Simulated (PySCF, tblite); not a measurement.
**C₃H₁₀B₂NS radical: geometry, infrared bands and EPR parameters**

What infrared bands and EPR parameters should C₃H₁₀B₂NS radical (`C[N]BCBSC`) show?

Programs: tblite 0.8.0 and PySCF 2.14.0, with density-fitted response routines of our own. Each step states its level of theory. These are calculated values for one molecule in the gas phase, unless marked as measured. Atoms count from 0, in the outputs and in this text.

## (1) The starting structure

17 atoms, charge 0, multiplicity 2; geometry from: force field or distance geometry start.

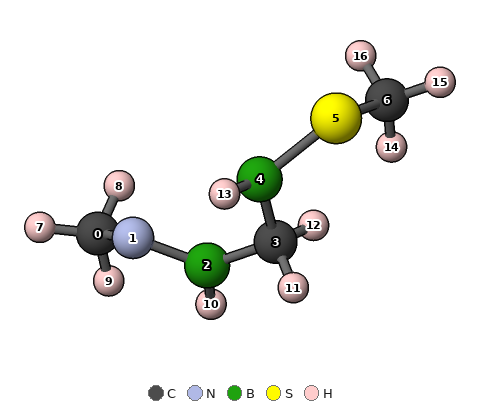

The starting geometry (carbon dark grey, nitrogen light blue, boron green, sulfur yellow, hydrogen pink), atoms numbered.

## (2) Geometry optimisation with GFN2-xTB

What the job is given:

```
{"job": {"kind": "relax", "xc": "GFN2-xTB", "basis": "xTB"}, "charge": 0, "multiplicity": 2}
C     -2.957100     0.832900     0.802800
N     -2.137000    -0.359600     0.741600
B     -1.364200    -0.268500    -0.568500
C      0.108100    -0.746800    -0.776500
B      0.771400    -1.240500     0.605200
S      2.643400    -1.060600     0.707200
C      3.215800     0.472500    -0.070600
H     -3.751700     0.771800     1.568700
H     -2.269700     1.653200     1.082600
H     -3.433800     1.057400    -0.179100
H     -1.940800     0.303900    -1.447500
H      0.066400    -1.630700    -1.435000
H      0.660700     0.083000    -1.202200
H      0.330000    -2.229200     1.085100
H      2.638600     0.730900    -0.983900
H      4.283900     0.351100    -0.322500
H      3.129000     1.291100     0.681600
```

Run with:

```sh
> OMP_NUM_THREADS=1 python probes_run.py task.json out
```

The driver reads the jobs from task.json and runs them one after another.

What it wrote:

```text
step      E/eV     max force
  0    -545.70002    3.911
  1    -546.18614    2.946
  2    -546.15940    9.240
  3    -546.57127    1.508
  4    -546.65738    0.802
  5    -546.78822    1.106
  6    -546.84423    0.997
  7    -546.96798    0.702
  8    -547.03152    0.792
  9    -547.11800    0.940
 10    -547.16557    0.853
 11    -547.21619    0.597
 12    -547.26425    0.760
 13    -547.31298    0.463
 14    -547.33979    0.374
 15    -547.36044    0.380
 16    -547.38926    0.459
 17    -547.41562    0.399
 18    -547.43364    0.379
 19    -547.44629    0.278
 20    -547.45695    0.250
 21    -547.46640    0.280
 22    -547.47313    0.177
 23    -547.47768    0.182
 24    -547.48081    0.131
 25    -547.48468    0.119
 26    -547.48757    0.137
 27    -547.49017    0.127
 28    -547.49263    0.118
 29    -547.49573    0.165
 30    -547.49910    0.160
 31    -547.50233    0.168
 32    -547.50557    0.185
 33    -547.50988    0.164
 34    -547.51595    0.209
 35    -547.52222    0.213
 36    -547.52659    0.129
 37    -547.52927    0.110
 38    -547.53135    0.106
 39    -547.53389    0.130
 40    -547.53613    0.100
 41    -547.53758    0.098
 42    -547.53867    0.088
 43    -547.54005    0.113
 44    -547.54239    0.145
 45    -547.54550    0.128
 46    -547.54802    0.146
 47    -547.55029    0.150
 48    -547.55289    0.120
 49    -547.55582    0.138
 50    -547.55847    0.107
 51    -547.56043    0.107
 52    -547.56225    0.128
 53    -547.56482    0.130
 54    -547.56851    0.167
 55    -547.57230    0.166
 56    -547.57445    0.107
 57    -547.57463    0.188
 58    -547.57621    0.073
 59    -547.57685    0.065
 60    -547.57898    0.076
 61    -547.58057    0.097
 62    -547.58198    0.142
 63    -547.58321    0.103
 64    -547.58519    0.100
 65    -547.58726    0.114
 66    -547.58641    0.396
 67    -547.59126    0.121
 68    -547.59327    0.102
 69    -547.58533    0.705
 70    -547.59854    0.119
 71    -547.60085    0.124
 72    -547.59317    0.892
 73    -547.60742    0.124
 74    -547.61039    0.124
 75    -547.61468    0.544
 76    -547.61934    0.187
 77    -547.62202    0.121
 78    -547.62908    0.099
 79    -547.63186    0.111
 80    -547.63387    0.137
 81    -547.63497    0.123
 82    -547.63585    0.070
 83    -547.63640    0.057
 84    -547.63691    0.048
 85    -547.63767    0.051
 86    -547.63817    0.048
 87    -547.63863    0.050
 88    -547.63918    0.072
 89    -547.63988    0.074
 90    -547.64055    0.068
 91    -547.64102    0.051
 92    -547.64136    0.041
 93    -547.64173    0.054
 94    -547.64231    0.062
 95    -547.64312    0.069
 96    -547.64402    0.076
 97    -547.64493    0.073
 98    -547.64603    0.079
 99    -547.64766    0.108
100    -547.65016    0.143
101    -547.65352    0.176
102    -547.65707    0.174
103    -547.66066    0.142
104    -547.66421    0.182
105    -547.66651    0.278
106    -547.67120    0.215
107    -547.67471    0.110
108    -547.67790    0.105
109    -547.67945    0.099
110    -547.68119    0.124
111    -547.68304    0.107
112    -547.68481    0.095
113    -547.68716    0.103
114    -547.69000    0.134
115    -547.69210    0.225
116    -547.69521    0.129
117    -547.69805    0.181
118    -547.70112    0.179
119    -547.70465    0.178
120    -547.70836    0.132
121    -547.71142    0.128
122    -547.71133    0.147
123    -547.71464    0.072
124    -547.71554    0.068
125    -547.71765    0.082
126    -547.71857    0.073
127    -547.72068    0.112
128    -547.72254    0.112
129    -547.72402    0.098
130    -547.72506    0.082
131    -547.72609    0.057
132    -547.72711    0.067
133    -547.72830    0.081
134    -547.72937    0.078
135    -547.73017    0.053
136    -547.73078    0.056
137    -547.73141    0.053
138    -547.73213    0.064
139    -547.73276    0.066
140    -547.73316    0.049
141    -547.73346    0.039
142    -547.73386    0.046
143    -547.73448    0.069
144    -547.73523    0.097
145    -547.73596    0.094
146    -547.73668    0.068
147    -547.73753    0.077
148    -547.73872    0.085
149    -547.74016    0.118
150    -547.74160    0.097
151    -547.74259    0.158
152    -547.74385    0.099
153    -547.74508    0.113
154    -547.74722    0.108
155    -547.74990    0.130
156    -547.75258    0.138
157    -547.75470    0.277
158    -547.75754    0.119
159    -547.75987    0.115
160    -547.76449    0.188
161    -547.76633    0.117
162    -547.76908    0.110
163    -547.77169    0.098
164    -547.77316    0.101
165    -547.77500    0.081
166    -547.77554    0.178
167    -547.77661    0.087
168    -547.77737    0.051
169    -547.77795    0.079
170    -547.77857    0.094
171    -547.77903    0.063
172    -547.77940    0.046
173    -547.77958    0.029
174    -547.77971    0.028
175    -547.77985    0.021
176    -547.78001    0.025
177    -547.78015    0.029
178    -547.78039    0.036
179    -547.78068    0.036
180    -547.78091    0.045
181    -547.78100    0.037
182    -547.78112    0.019
183    -547.78119    0.016
184    -547.78131    0.020
185    -547.78138    0.020
186    -547.78145    0.017
187    -547.78149    0.015
188    -547.78157    0.017
189    -547.78169    0.024
190    -547.78186    0.032
191    -547.78213    0.048
192    -547.78263    0.064
193    -547.78357    0.090
194    -547.78506    0.108
195    -547.78673    0.104
196    -547.78878    0.106
197    -547.79026    0.115
198    -547.79015    0.148
199    -547.79269    0.091
200    -547.79360    0.114
201    -547.79450    0.096
202    -547.79516    0.077
203    -547.79571    0.068
204    -547.79619    0.090
205    -547.79667    0.064
206    -547.79697    0.065
207    -547.79736    0.069
208    -547.79757    0.038
209    -547.79770    0.023
210    -547.79777    0.022
211    -547.79780    0.014
212    -547.79783    0.011
213    -547.79785    0.015
214    -547.79788    0.021
215    -547.79792    0.024
216    -547.79798    0.023
217    -547.79806    0.029
218    -547.79821    0.031
219    -547.79856    0.057
220    -547.79904    0.077
221    -547.79978    0.085
222    -547.80046    0.058
223    -547.80098    0.048
224    -547.80114    0.077
225    -547.80167    0.055
226    -547.80195    0.025
227    -547.80214    0.051
228    -547.80225    0.031
229    -547.80232    0.018
230    -547.80238    0.015
231    -547.80241    0.016
232    -547.80243    0.011
233    -547.80245    0.007
```

Step by step: (not every step is listed) (the energy doesn't fall at every step)

| step | energy from step 0 (eV) | largest force (eV/Å) |
| --- | --- | --- |
| 0 | 0.0000 | 3.9113 |
| 1 | -0.4861 | 2.9460 |
| 2 | -0.4594 | 9.2397 |
| 3 | -0.8713 | 1.5079 |
| 4 | -0.9574 | 0.8018 |
| 5 | -1.0882 | 1.1064 |
| 6 | -1.1442 | 0.9971 |
| 7 | -1.2680 | 0.7020 |
| 8 | -1.3315 | 0.7922 |
| 30 | -1.7991 | 0.1598 |
| 52 | -1.8622 | 0.1281 |
| 74 | -1.9104 | 0.1239 |
| 96 | -1.9440 | 0.0762 |
| 118 | -2.0011 | 0.1793 |
| 140 | -2.0331 | 0.0489 |
| 162 | -2.0691 | 0.1100 |
| 184 | -2.0813 | 0.0199 |
| 206 | -2.0969 | 0.0648 |
| 228 | -2.1022 | 0.0306 |
| 229 | -2.1023 | 0.0181 |
| 230 | -2.1024 | 0.0149 |
| 231 | -2.1024 | 0.0163 |
| 232 | -2.1024 | 0.0113 |
| 233 | -2.1024 | 0.0070 |

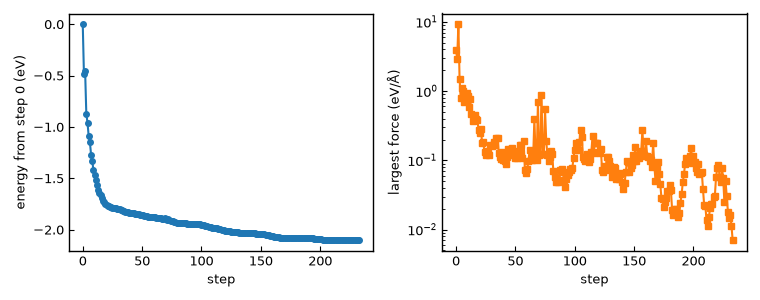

Energy and force, step by step.

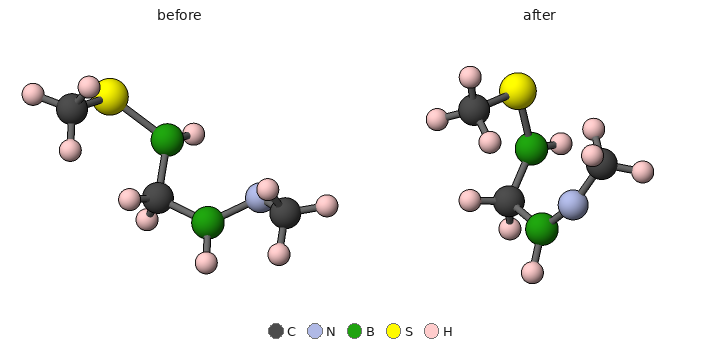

Before and after, at one scale.

Close pairs (by a distance rule), those that changed most:

```csv
bond,before (Å),after (Å),change (Å)
N1–B2,1.524,1.308,-0.216
B2–C3,1.562,1.679,+0.117
B4–S5,1.883,1.777,-0.107
C3–B4,1.610,1.547,-0.063
C0–N1,1.449,1.387,-0.062
C6–H16,1.115,1.085,-0.030
C6–H14,1.111,1.086,-0.025
B2–H10,1.197,1.174,-0.023
```

The next job starts from the end point, and lists it.

## (3) Vibrational analysis with GFN2-xTB

What the job is given:

```
{"job": {"kind": "ir", "xc": "GFN2-xTB", "basis": "xTB"}, "charge": 0, "multiplicity": 2}
C     -1.560758     1.141844     1.071003
N     -1.517079     0.716245    -0.248083
B     -1.156578    -0.039121    -1.252830
C      0.023177    -1.230305    -1.167625
B      0.318357    -1.649242     0.292005
S      1.413174    -0.755554     1.368835
C      2.026961     0.641413     0.362048
H     -0.850924     0.565011     1.690941
H     -1.286589     2.200862     1.147974
H     -2.561021     0.995097     1.493590
H     -1.593145     0.090179    -2.334808
H     -0.365521    -2.044965    -1.774594
H      0.858328    -0.783301    -1.705929
H     -0.207191    -2.561589     0.804451
H      2.705699     0.264895    -0.397325
H      2.559231     1.306515     1.033804
H      1.186879     1.154047    -0.094443
```

What it wrote:

```text
mode    cm-1     km/mol
  1      47.7      2.08
  2      80.2      1.39
  3     110.6      4.63
  4     135.9     12.54
  5     161.2      1.92
  6     174.5      0.80
  7     223.2      0.78
  8     249.5      8.20
  9     264.2      9.32
 10     348.8     12.81
 11     418.8     13.35
 12     612.0     10.32
 13     642.2      5.49
 14     684.8      6.62
 15     709.5     38.41
 16     731.7     26.25
 17     813.2     52.54
 18     883.7     21.73
 19     939.1      2.30
 20     944.6     18.04
 21     971.9      6.69
 22    1007.9     31.85
 23    1039.0      4.62
 24    1054.1     14.55
 25    1113.0      2.13
 26    1115.2     12.79
 27    1134.0     61.29
 28    1312.6      0.78
 29    1379.0      1.64
 30    1429.5      4.57
 31    1446.1      2.42
 32    1455.8      4.90
 33    1460.6      8.76
 34    1473.3      1.86
 35    1719.4     19.48
 36    2541.3     91.85
 37    2643.5    110.51
 38    2785.9     15.96
 39    2904.5     38.00
 40    2925.0     52.83
 41    2983.5     33.07
 42    3009.8     36.23
 43    3032.5      5.39
 44    3048.4      2.72
 45    3062.0      2.73
```

The strongest bands and the atoms that carry them (share of the mass-weighted mode):

| cm⁻¹ | km/mol | atoms |
| --- | --- | --- |
| 710 | 38.4 | H13 30 %, C6 21 %, B4 17 % |
| 813 | 52.5 | B4 19 %, H12 17 %, H11 17 %, C3 14 % |
| 1134 | 61.3 | B4 40 %, H11 27 %, H13 24 % |
| 2541 | 91.8 | H10 91 % |
| 2644 | 110.5 | H13 92 % |
| 2904 | 38.0 | H8 67 %, H9 25 % |
| 2925 | 52.8 | H9 68 %, H8 27 % |
| 3010 | 36.2 | H11 91 % |

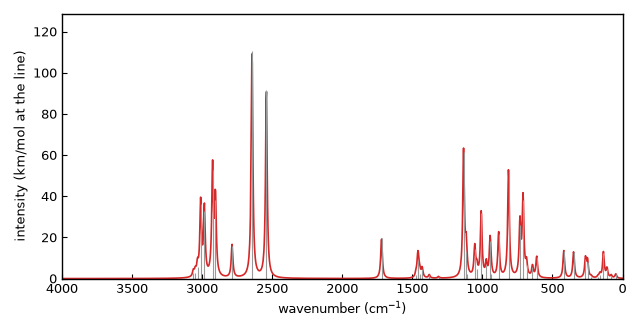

The infrared spectrum from these modes, unscaled. Lines are broadened to a width of 14 cm⁻¹ (Lorentzian).

## (4) g tensor and hyperfine couplings: B3LYP/pcH-1

Same as in step 3 but for these lines:

```diff
@@ -1,2 +1,2 @@
-{"job": {"kind": "ir", "xc": "GFN2-xTB", "basis": "xTB"}, "charge": 0, "multiplicity": 2}
+{"job": {"kind": "epr", "basis": "pcH-1"}, "charge": 0, "multiplicity": 2}
 C     -1.560758     1.141844     1.071003
```

Method: UKS B3LYP, pcH-1 on B C H N S, non-relativistic, mean-field spin-orbit, GIAO.

What it wrote:

```text
UKS, coarse grid
  cycle   1  E = -622.94888300  |g| = 3.44e-01
  cycle   2  E = -622.92580150  |g| = 4.11e-01
  cycle   3  E = -623.01049978  |g| = 8.18e-02
  cycle   4  E = -623.01284149  |g| = 5.40e-02
  cycle   5  E = -623.01413596  |g| = 1.46e-02
  cycle   6  E = -623.01427323  |g| = 7.05e-03
  cycle   7  E = -623.01430821  |g| = 2.30e-03
  cycle   8  E = -623.01431348  |g| = 1.02e-03
  cycle   9  E = -623.01431488  |g| = 3.61e-04
UKS, final grid
  cycle   1  E = -623.01430248  |g| = 4.30e-04
  cycle   2  E = -623.01430240  |g| = 6.05e-04
  cycle   3  E = -623.01430260  |g| = 6.43e-05
  cycle   4  E = -623.01430260  |g| = 4.15e-05
  cycle   5  E = -623.01430261  |g| = 2.98e-05
E = -623.01430261 Eh   <S^2> = 0.7567 (exact 0.7500)
g shifts (ppm)      1          2          3
  rmc          -213       -213       -213
  gc              3         19         34
  oz_so         312       1936       2315
  total         101       1741       2136
hyperfine (MHz)  atom isotope    a_iso     a_fc   dipolar eigenvalues
    0   13C     -22.65     -22.68     -5.26     -2.13      7.39
    1   14N      48.66      48.62    -37.97    -32.40     70.37
    2   11B     -38.61     -38.60    -10.96     -1.59     12.55
    3   13C      74.81      74.86    -14.39    -13.94     28.33
    4   11B      -5.17      -5.18     -1.22      0.40      0.82
    5   33S       2.65       2.67     -2.97     -2.83      5.79
    6   13C      -0.30      -0.31     -0.43     -0.28      0.71
    7    1H     195.91     195.91     -6.67     -1.44      8.11
    8    1H      37.41      37.40     -5.47     -5.18     10.65
    9    1H      41.43      41.41     -5.51     -5.22     10.73
   10    1H     187.79     187.79     -5.01     -3.32      8.33
   11    1H      -4.55      -4.54     -7.16     -1.28      8.45
   12    1H     -10.06     -10.06     -6.87     -1.51      8.38
   13    1H       1.16       1.15     -1.75     -0.90      2.65
   14    1H       2.26       2.26     -0.89     -0.82      1.70
   15    1H      -0.04      -0.05     -0.86     -0.77      1.63
   16    1H       1.33       1.33     -2.61     -2.31      4.92
```

Run time: 2.4 min. Hardware: 1 thread of Arm Neoverse N1, shared host; peak memory 1 GiB.

Principal g values 2.00242, 2.00406, 2.00445; g(iso) = 2.00365, against 2.00232 for a free electron.

Mean a(iso) over the nuclei that a row names, and the largest dipolar term of the row (other rows stand at the frozen geometry):

```csv
nuclei,isotope,a(iso) (MHz),"a(iso) (G, at g = 2.0023)",largest dipolar term (MHz)
H10,1H,187.8,67.0,8.3
"H7, H8, H9",1H,91.6,32.7,10.7
C3,13C,74.8,26.7,28.3
N1,14N,48.7,17.4,70.4
B2,11B,-38.6,-13.8,12.6
C0,13C,-22.7,-8.1,7.4
"H11, H12",1H,-7.3,-2.6,8.4
B4,11B,-5.2,-1.8,-1.2
S5,33S,2.7,0.9,5.8
"H14, H15, H16",1H,1.2,0.4,4.9
H13,1H,1.2,0.4,2.6
C6,13C,-0.3,-0.1,0.7
```

Mulliken spin populations:

C0 -0.05; N1 0.79; B2 -0.12; C3 0.16; B4 -0.01; S5 0.03; C6 0.00; H7 0.08; H8 0.01; H9 0.02; H10 0.11; H11 0.00; H12 -0.01; H13 0.00; H14 0.00; H15 0.00; H16 0.00

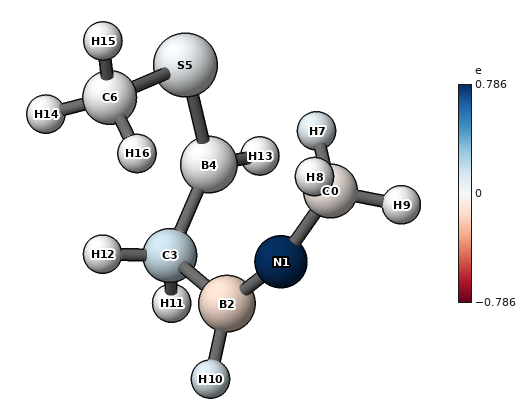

Mulliken spin populations, as colours on the atoms.

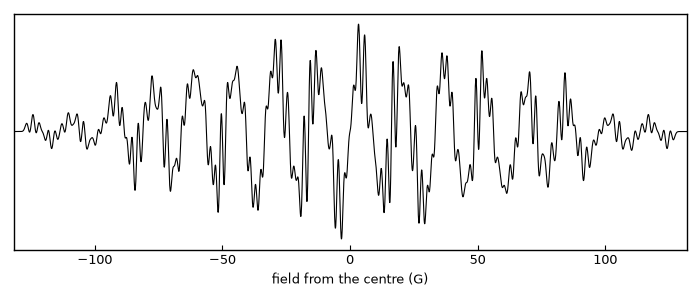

First-order isotropic spectrum (first derivative, main isotopes with spin only, couplings over 0.8 MHz, Gaussian width 0.6 G; couplings of the frozen geometry, rotation of groups not averaged beyond the rows shown).

The fields below are evaluated on a grid from the run's orbitals.

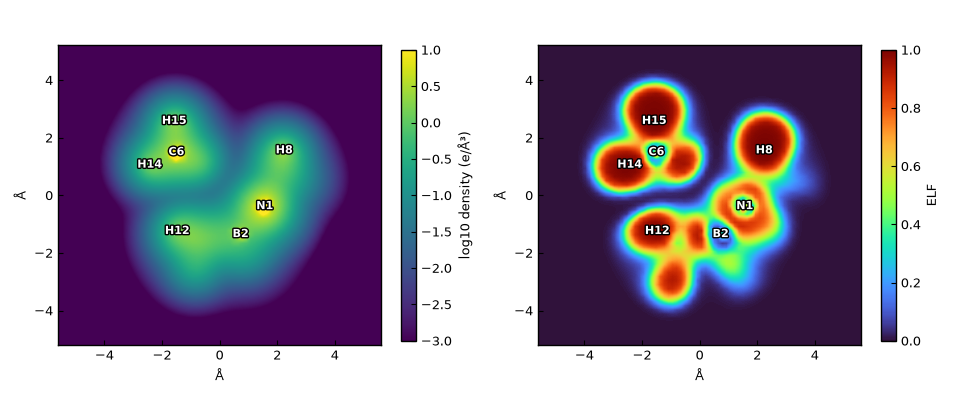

Density (left) and ELF (right) in a plane through or near 7 of the atoms.

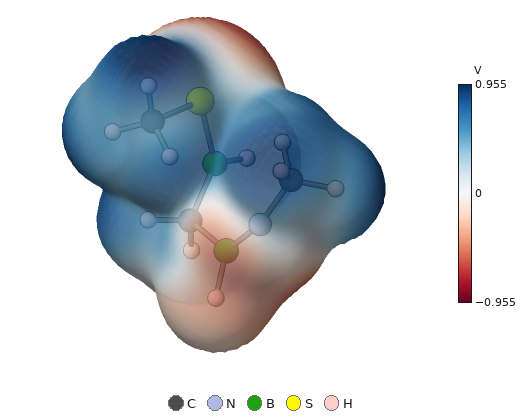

The potential that a unit positive charge feels on the 0.002 e/bohr³ surface, from -0.72 V near S5 to 0.96 V near H15.

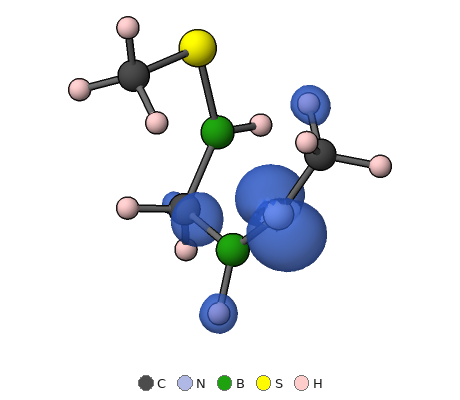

Spin density at ±0.07 e/Å³ (alpha excess blue, beta excess red).

## (5) Results

| quantity | value |
| --- | --- |
| strongest single infrared mode (GFN2-xTB) | 2644 cm⁻¹, 111 km/mol |
| zero-point energy (GFN2-xTB) | 81.8 kcal/mol |
| g(iso) (B3LYP) | 2.00365 |
| ⟨S²⟩ | 0.757 (exact 0.75) |
| largest a(iso) (averaged by class) | 1H on H10, 187.8 MHz |
| potential on the surface of density 0.002 e/bohr³, 1st and 99th percentile | -0.72 V and 0.96 V |

Over 233 steps the energy fell by 2.102 eV; of the close pairs, N1–B2 changed most, 1.524 to 1.308 Å. All 45 modes are real, so the xTB geometry is a minimum. The strongest single mode, at 2644 cm⁻¹, moves mainly H13. GFN2-xTB is a fitted tight-binding method: band positions and strengths are rough. Its intensities can rank the bands wrongly. Most of the unpaired spin sits on N1 (0.79 e). The isotropic g lies 1.3 ppt above the free-electron value. These values are for one conformer; the search (at its own cheap level) found 2 more, at 0.92, 2.75 kcal/mol, and measured spectra average over such forms.
